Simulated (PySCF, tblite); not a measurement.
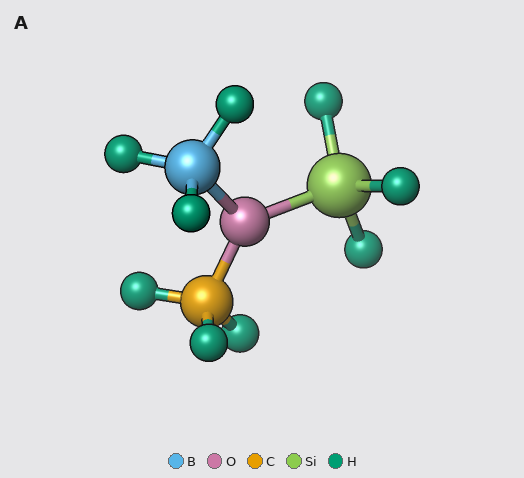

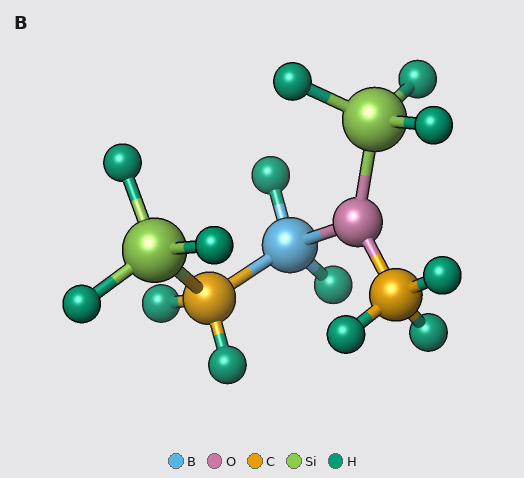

Two related species, optimised with GFN2-xTB; properties computed with PySCF 2.14.0. Both: charge 0, singlet.

Question. Identify both.

Answer. A is CH9BOSi ([BH3-][O+](C)[SiH3]), B is C2H13BOSi2 (C[O+]([SiH3])[BH2-]C[SiH3]).

Compare them. With PBE0/pcSseg-1: dipole moment (D), HOMO–LUMO gap (eV), HOMO energy (Kohn–Sham orbital) (eV), shielding of B (ppm), Hirshfeld charge of B (e), IAO charge of B (e). With GFN2-xTB: mean B–H length (Å), mean B–O length (Å).

| quantity | A | B |
| --- | --- | --- |
| dipole moment (D) | 4.52 | 3.89 |
| HOMO–LUMO gap (eV) | 7.52 | 7.18 |
| HOMO energy (Kohn–Sham orbital) (eV) | −7.84 | −7.51 |
| shielding of B (ppm) | 103.6 | 97.1 |
| Hirshfeld charge of B (e) | −0.06 | 0.00 |
| IAO charge of B (e) | −0.31 | −0.13 |
| mean B–H length (Å) | 1.189 | 1.193 |
| mean B–O length (Å) | 1.636 | 1.652 |

Each is one conformer, and GFN2-xTB frequency runs at these geometries show minima.

The geometry is semi-empirical. Around B, Si such bond lengths and angles can be off by a tenth of an ångström or more and by several degrees, and values that hang on the shape move with them.

Wall-clock times with 13 to 19 atoms in the input: PBE0/pcSseg-1 NMR shielding in PySCF (2 runs), 40 to 79 s each. They ran on one thread of Intel Xeon at 2.5 GHz. The times give a sense of scale. The hosts were shared, so the times are rough.
